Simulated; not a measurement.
AlAsN₂H₈: several calculations on one system

## 1. Relaxation

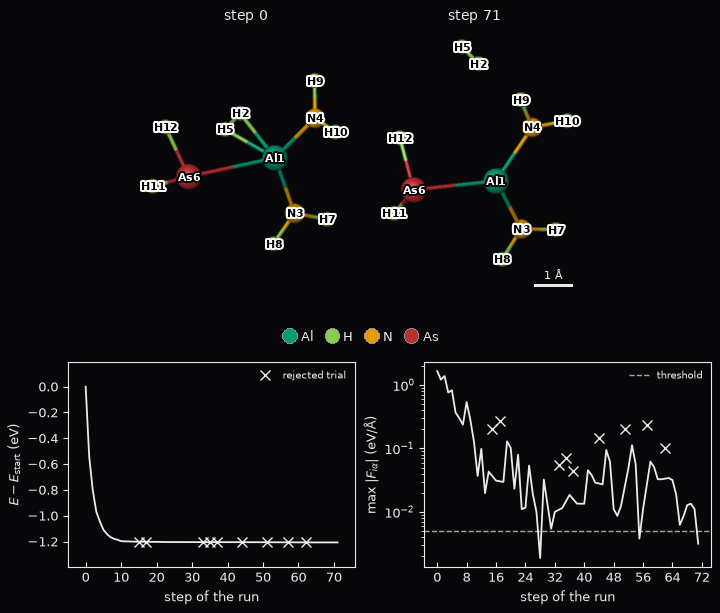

First and last geometry of a relaxation of AlAsN$_{2}$H$_{8}$ (started from a transition state, displaced along its imaginary mode), with the history of the run. Style: ball-and-stick. Shown at a tilt.

Computed with an electronic-structure code, RKS PBE0-D4/def2-TZVP.

Input file:
```yaml
crystal:
  periodic: [false, false, false]
  atoms:
    - {symbol: Al, position_ang: [-0.284523, 0.259751, 0.216741]}
    - {symbol: H, position_ang: [-0.622952, 0.294289, -1.586113]}
    - {symbol: N, position_ang: [0.490064, 1.705658, 0.886218]}
    - {symbol: N, position_ang: [-1.768154, -0.484418, 0.872831]}
    - {symbol: H, position_ang: [-0.019349, -0.114159, -1.357441]}
    - {symbol: As, position_ang: [1.617816, -1.328460, -0.461317]}
    - {symbol: H, position_ang: [0.041805, 2.519525, 1.274360]}
    - {symbol: H, position_ang: [1.478889, 1.826574, 0.920077]}
    - {symbol: H, position_ang: [-2.532530, -0.905292, 0.359374]}
    - {symbol: H, position_ang: [-1.816275, -0.741128, 1.836998]}
    - {symbol: H, position_ang: [2.405685, -0.643160, -1.600825]}
    - {symbol: H, position_ang: [1.009525, -2.389180, -1.360805]}
basis:
  gaussian: {orbitals: def2-TZVP}
hamiltonian: {xc: pbe0, dispersion: d4}
relax: {f_tol: 0.005, max_steps: 200}
```

Run as
```bash
dft run in.yaml --threads 8 --pin off --events-out ev --progress --plain --max-ram 19148MiB
```

**Read the history and describe the run.**

It converged. The atom that moves furthest after the best rigid fit is H5 (2.36 Å). By element the largest moves are H 2.36 Å, Al 0.80 Å, As 0.58 Å, N 0.50 Å. Among the contacts that change: H5–As6 2.227 → 4.914 Å, Al1–H5 1.640 → 4.128 Å, Al1–H2 1.835 → 3.478 Å, Al1–As6 2.569 → 2.431 Å. Bonds break, among them: Al1–H2 (1.83 → 3.48 Å), Al1–H5 (1.64 → 4.13 Å). Among the angles between lasting bonds that change: Al1–As6–H11 107.3° → 90.5°, N3–Al1–As6 106.3° → 120.5°, Al1–N4–H10 120.1° → 125.9°. The energy falls by 1.206 eV in 62 accepted moves (71 points after the start). The largest force component goes from 1.7 to 0.0032 eV/Å. The line search rejected the trial steps at points 15, 17, 33, 35, 37, 44, 51, 57 and more of the run, counted from 0. The forces were under the threshold at step 28 (counted from 0), but the run went on from there.

## 2. Relaxation

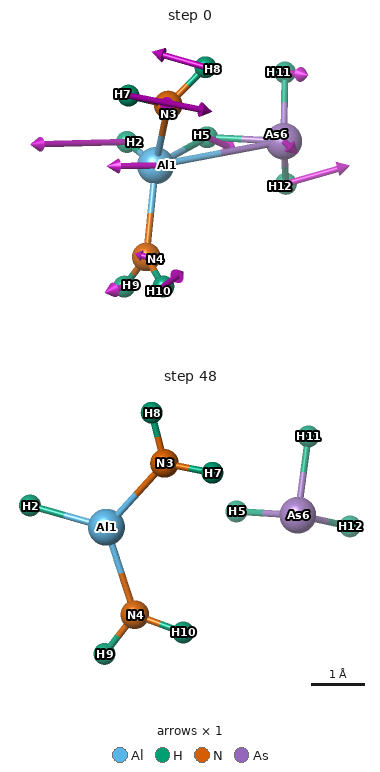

The structure of AlAsN₂H₈ (started from a transition state, displaced along its imaginary mode) before (top) and after (bottom) a relaxation, at one scale. The purple arrows give the displacements, at their true length.

A ball-and-stick model, seen from a free direction.

All numbers below come from an electronic-structure code, RKS PBE0-D4/def2-TZVP.

Input file:
```yaml
crystal:
  periodic: [false, false, false]
  atoms:
    - {symbol: Al, position_ang: [-0.532241, 0.457640, 0.097510]}
    - {symbol: H, position_ang: [-0.752508, 0.475404, -1.459114]}
    - {symbol: N, position_ang: [0.486005, 1.670262, 0.923008]}
    - {symbol: N, position_ang: [-1.779576, -0.513975, 0.888532]}
    - {symbol: H, position_ang: [0.459849, -0.470577, -1.299690]}
    - {symbol: As, position_ang: [1.557915, -1.210291, -0.523153]}
    - {symbol: H, position_ang: [0.064802, 2.526117, 1.247278]}
    - {symbol: H, position_ang: [1.497673, 1.753819, 0.883211]}
    - {symbol: H, position_ang: [-2.514105, -0.947266, 0.368113]}
    - {symbol: H, position_ang: [-1.843369, -0.750218, 1.872730]}
    - {symbol: H, position_ang: [2.375375, -0.653834, -1.641593]}
    - {symbol: H, position_ang: [0.980181, -2.337080, -1.356732]}
basis:
  gaussian: {orbitals: def2-TZVP}
hamiltonian: {xc: pbe0, dispersion: d4}
relax: {f_tol: 0.005, max_steps: 200}
```

Run as
```bash
dft run in.yaml --threads 8 --pin off --events-out ev --progress --plain --max-ram 19148MiB
```

Q: What changed between the two?

A: The largest move after the best rigid fit is that of H2, 2.27 Å. Largest moves by element: H 2.27 Å, Al 1.00 Å, As 0.38 Å, N 0.36 Å. Some distances before and after: Al1–H5 1.949 → 3.566 Å, Al1–As6 2.745 → 3.992 Å, As6–H11 1.493 → 1.520 Å, H5–As6 1.535 → 1.519 Å. Bonds break, among them: Al1–As6 (2.75 → 3.99 Å). Among the angles between lasting bonds that change: H5–As6–H12 78.9° → 92.5°, H5–As6–H11 80.4° → 92.5°, H2–Al1–N4 110.5° → 120.3°. Over 48 geometry steps the energy falls by 82.3 kJ/mol. The largest force component goes from 0.86 to 0.0048 eV/Å. The forces were under the threshold at step 45 (counted from 0), but the run went on from there. Cost: 3.3 min on 8 threads of Intel Xeon @ 2.50GHz (shared host).

## 3. Reaction

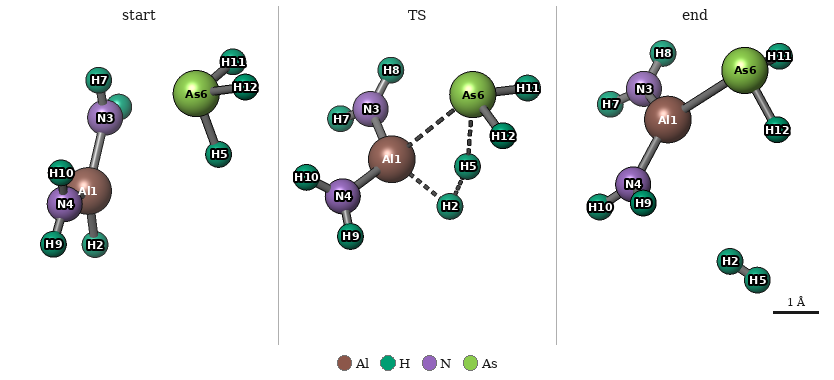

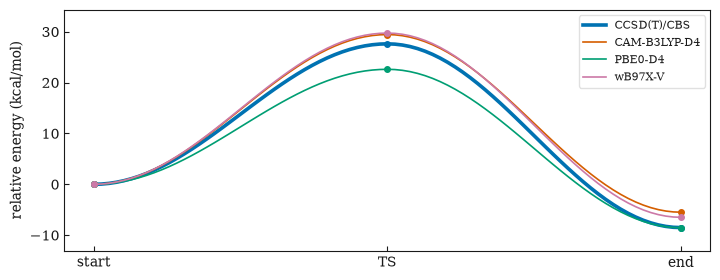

A reaction step of AlAsN$_{2}$H$_{8}$, with its energy diagram. The picture is a ball-and-stick view, seen from a free direction. Dashed sticks mark bonds that form or break.

Stationary points at PBE0-D4/def2-TZVP, single-point energies with CCSD(T)/CBS, CAM-B3LYP-D4, PBE0-D4, wB97X-V (def2-TZVPP where no basis is named). The energies are electronic, without zero-point or thermal terms, and both ends are the minima reached downhill from the saddle, with any fragments still in contact. CCSD(T)/CBS stands for a frozen-core estimate: MP2 correlation extrapolated from def2-TZVPP and def2-QZVPP, CCSD(T) minus MP2 from the smaller set.

What happens, and what does it cost?

Answer. Counted by bonded pieces, the start holds AlH₅N₂ + AsH₃ and the end holds AlAsH₆N₂ + H₂. From the start over the saddle to the end, bonds form: Al1–As6 (3.99 → 2.66 → 2.43 Å), H2–H5 (4.48 → 1.15 → 0.75 Å). Bonds break: Al1–H2 (1.58 → 1.70 → 3.48 Å), H5–As6 (1.52 → 1.88 → 4.91 Å). The saddle has one imaginary mode, 980i cm⁻¹. With CCSD(T)/CBS the barrier is 27.6 kcal/mol from the start and 36.1 kcal/mol from the end, and the end lies 8.5 kcal/mol below the start.

```
       level  barrier from the start (kcal/mol)  barrier from the end (kcal/mol)  the end less the start (kcal/mol)
 CCSD(T)/CBS                               27.6                             36.1                               −8.5
CAM-B3LYP-D4                               29.4                             34.9                               −5.5
     PBE0-D4                               22.6                             31.1                               −8.5
     wB97X-V                               29.7                             36.2                               −6.5
```

Against CCSD(T)/CBS, CAM-B3LYP-D4 comes closest on the barrier from the start (+1.8 kcal/mol) and PBE0-D4 misses most (−5.0 kcal/mol).

Limits of the set-up: the start holds two separate molecules, 3.2 Å apart at their closest, whose relative position is a soft coordinate.
